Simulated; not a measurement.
## Single-point calculation, with input and output: BiO

BiO (Pm-3m, 2 atoms in the cell), computed with DFT PBEsol, scalar-relativistic, plane waves, PAW, no spin polarisation.

The structure was built on a prototype by a generator; it need not be a known phase.

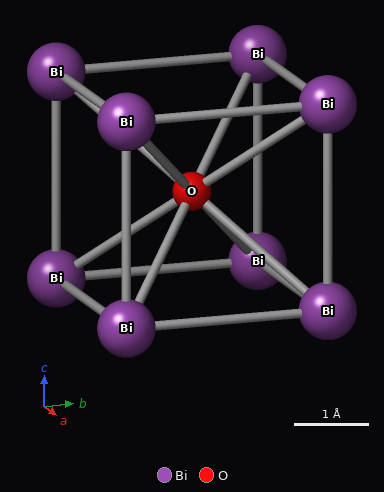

The input geometry (ball-and-stick view of the cell of the calculation, seen slightly off an axis).

### Input
```yaml
crystal:
  lattice:
    - [2.8929058998, 0.0, 0.0]
    - [0.0, 2.8929058998, 0.0]
    - [0.0, 0.0, 2.8929058998]
  atoms:
    - { symbol: Bi, position: [0.0, 0.0, 0.0] }
    - { symbol: O, position: [0.5, 0.5, 0.5] }
basis:
  ecutwfc: 420
  ecutrho_ratio: 4
kpoints:
  mp_grid: { grid: [12, 12, 12] }
hamiltonian:
  xc: pbesol
scf:
  occupations: { method: gaussian, width: 0.05 }
output:
  forces: true
  stress: true
  eigenvalues: true
```

Machine: 8 threads of Intel Xeon @ 2.70GHz, 189 GiB of memory available, shared host.

Launch command:
```bash
dft run input.yaml --threads 8 --pin off --max-ram 15360MiB --backend cpu --events-out ev --progress --plain --runs-dir out
```

### Log
```
Engine: dft, x86_64-unknown-linux-gnu
Pseudopotentials: kind: paw
Pseudopotential: Bi, paw, valence charge 15, recommended cutoff 420 eV (normal), Bi.paw
Pseudopotential: O, paw, valence charge 6, recommended cutoff 420 eV (normal), O.paw
Functional definition: PBEsol
  exchange = pbesol_x
  correlation = pbesol_c
Crystal: 2 atoms, lattice volume = 24.210 Å³
Basis set: ecut = 420 eV, 461 PW (Γ), exchange–correlation on 40×40×40 points (8 copies of the dense FFT grid, shifted against one another)
Bands: 15, of which v1, the nominal top of the filled ones, is band 11 counted from 1 (10 counted from 0)
Symmetry: 48 space group operations
Space group: Pm-3m (ITA 221), of the structure as read, at distance tolerance 2.9e-5 Å
k-points: 84 of 1728
Non-local potential: Bi, projectors of the file, l = 0: 2, l = 1: 2, l = 2: 2, l = 3: 2
Non-local potential: O, projectors of the file, l = 0: 2, l = 1: 2, l = 2: 1
PAW form: soft (Blöchl's): semilocal exchange-correlation on the pseudo side does not see the compensation charge
PAW frozen core: Bi, regenerated for the run's functional, and the local potential with it (the file was generated under x = pbe(κ = 0.804, μ = 0.2195149727645171), c = pbe(β = 0.06672455060314922))
PAW frozen core: O, regenerated for the run's functional, and the local potential with it (the file was generated under x = pbe(κ = 0.804, μ = 0.2195149727645171), c = pbe(β = 0.06672455060314922))
PAW one-centre angular grid: Bi, 590 points (default); XC on 64 Gauss nodes
PAW one-centre angular grid: O, 110 points (default); XC on 64 Gauss nodes
Initial density: superposition of atomic densities (neutral atoms: chi_scale 0, normalization atom), corrected by the library's trained network
Initial wavefunctions: pseudopotential atomic-orbital guess
Functional: x = pbesol(κ = 0.804, μ = 0.12345679012345678), c = pbesol(β = 0.046)
SCF iter   1: F=—  HF=-12799.736668 eV  |F-HF|=—  |Δ(HF+E_count)|=         —  Δρ=9.19e-3  dr2=1.61e-2  ethr=1.77e-3  ⟨swp⟩=5.2  Hψ=6596  notcnv=0
preconditioner: auto → none  [insulator: Δε(μ)=0.069 eV  Ē_g=23.116 eV  σ=0.050 eV  W_gap=0.60  n_scr=6 (ndim 8)  ℏωp=34.6 eV  f_vac=0.000  D(μ)=1.19/eV (n_scr^D=6)  ε∞_Penn≈3.2]
SCF iter   2: F=—  HF=-12799.727988 eV  |F-HF|=—  |Δ(HF+E_count)|=   8.68e-3  Δρ=2.74e-3  dr2=1.09e-3  ethr=7.65e-5  ⟨swp⟩=2.3  Hψ=2844  notcnv=0  defer=41
SCF iter   3: F=—  HF=-12799.727679 eV  |F-HF|=—  |Δ(HF+E_count)|=   3.09e-4  Δρ=4.68e-4  dr2=2.57e-5  ethr=5.19e-6  ⟨swp⟩=2.6  Hψ=2056  notcnv=0  defer=41
SCF iter   4: F=—  HF=-12799.727589 eV  |F-HF|=—  |Δ(HF+E_count)|=   9.03e-5  Δρ=7.61e-5  dr2=9.26e-7  ethr=1.23e-7  ⟨swp⟩=2.3  Hψ=2044  notcnv=0  defer=41
iter 5 did not close the SCF: its close was put off for the readings that it lacked (scf_convergence_deferred on its scf_iter line)
SCF iter   5: F=-12799.727589 eV  HF=-12799.727589 eV  |F-HF|=1.80e-9  |Δ(HF+E_count)|=   1.65e-7  Δρ=8.46e-6  dr2=8.28e-9  ethr=4.41e-9  ⟨swp⟩=2.2  Hψ=2040  notcnv=0  defer=41
SCF iter   6: F=-12799.727589 eV  HF=-12799.727589 eV  |F-HF|=2.73e-11  |Δ(HF+E_count)|=   1.44e-9  Δρ=9.35e-7  dr2=5.29e-11  ethr=3.94e-11  ⟨swp⟩=4.2  Hψ=5077  notcnv=0
SCF 1 converged in 6 iterations: F = -12799.727589 eV  dr2 = 5.29e-11
  greatest PAW one-centre occupation: 0.990 electrons in one spin orbital (limit 2), on the Bi atom at site 0 (counted from 0), in its partial waves of l = 2
```

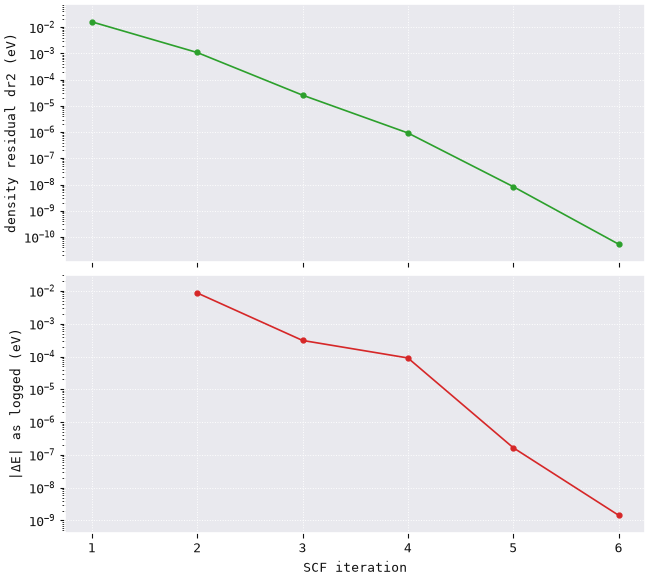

Convergence of the self-consistent field: density residual dr2 and size of the energy change against the SCF iteration. The residual falls at every step.

```
SCF converged after 6 iterations
Free energy (F): -12799.727589 eV
Harris-Foulkes:  -12799.727589 eV  (|F-HF|=2.73e-11)
Internal energy: -12799.726029 eV  (E = F + TS)
E sigma→0 (E₀):  -12799.726809 eV
Entropy (-TS):   -0.001560 eV (-0.780 meV/atom)
Fermi energy:    20.188748 eV
--- Per-component energies (eV) ---
  E_band       = 82.592790
  E_kinetic    = 488.708606
  E_local      = -1166.952307  (includes V_loc(G=0)·N_el)
  E_nonlocal   = 613.844707
  E_hartree    = 357.183000
  E_xc         = -229.440325
  E_vxc        = -245.808471  (∫ρ·V_xc dr)
  E_paw        = -10660.912211  (= ΣΔE_a)
  E_vpaw       = -321.567787  (= ΣTr[D̂ρ^β])
  E_aug_tail   = 0.001878  (compensation charges beyond the density's cutoff)
  E_ewald      = -2202.284418
  E_core_change = 0.125040  (= ΣΔE_core)
  E_smearing   = -0.001560  (= −TS)
  E_closure    = 0.000000  (closes the sum)
  Σ components = -12799.727589   (vs F -12799.727589, Δ=0.00e0)
--- Forces (eV/Å), atoms counted from 1 ---
  atom   1  Bi    -0.00000000     0.00000000     0.00000000
  atom   2  O      0.00000000    -0.00000000     0.00000000
  max |Σ_I F_I| component: 1.41e-29 eV/Å
--- Stress (GPa, compression-positive) ---
       61.505331      -0.000000       0.000000
        0.000000      61.505331       0.000000
        0.000000       0.000000      61.505331
  P = ⅓ Tr σ = 61.5053 GPa (615.053 kbar)
--- Band table (eV; the first three rows and the last of 84) ---
  k-point 0: bands = ["-4.6750", "-4.6750", "-3.6804", "-3.6804", "-3.6804", "-2.0976", "8.3363", "14.8293", "14.8293", "14.8293", "27.3795", "27.3795", "27.6370", "27.6370", "27.6370"]
  k-point 1: bands = ["-4.6714", "-4.6284", "-3.7002", "-3.7002", "-3.6788", "-2.0041", "8.1638", "14.8675", "14.9115", "14.9115", "25.7841", "27.4098", "27.5451", "27.5451", "29.1028"]
  k-point 2: bands = ["-4.6615", "-4.5026", "-3.7537", "-3.7537", "-3.6744", "-1.7303", "7.6849", "14.9957", "15.1419", "15.1419", "23.9313", "27.2632", "27.2632", "27.4990", "30.6722"]
  k-point 83: bands = ["-4.3174", "-4.3174", "-4.3174", "-3.3948", "-3.3948", "1.1795", "13.6660", "14.2612", "14.2612", "14.2612", "16.7985", "16.7985", "16.7985", "33.1047", "33.1047"]
```

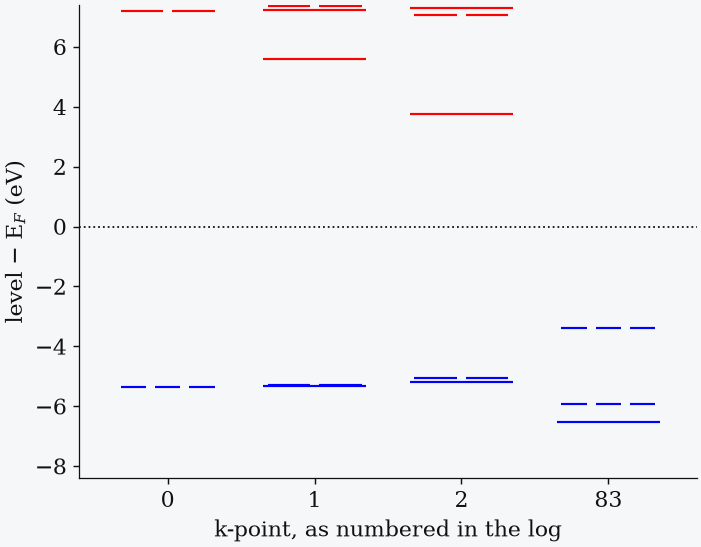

Kohn–Sham levels near the Fermi level (dotted) at the few k-points that the log prints; levels within 0.02 eV of each other stand side by side. The system is metallic on the full mesh.

### Results in brief

| quantity | value |
| --- | --- |
| outcome | converged |
| space group (tolerance 0.01 Å) | Pm-3m (221) |
| electrons treated | 21 |
| free energy | −12799.7276 eV |
| Fermi energy | 20.189 eV |
| gap on the k-point mesh | none (metallic) |
| pressure | 61.51 GPa |
| largest force (length of the vector) | under 0.001 eV/Å |
| wall time | 0.94 s (CPU time 3.1 s) |
| peak memory | 0.36 GiB |

### Notes

Spin–orbit coupling is left out, which matters for Bi. The cell holds an odd number of electrons but the run has no spin polarisation, so it comes out as a metal. The cell is under a pressure of 62 GPa at this level, so it is not at its equilibrium volume.
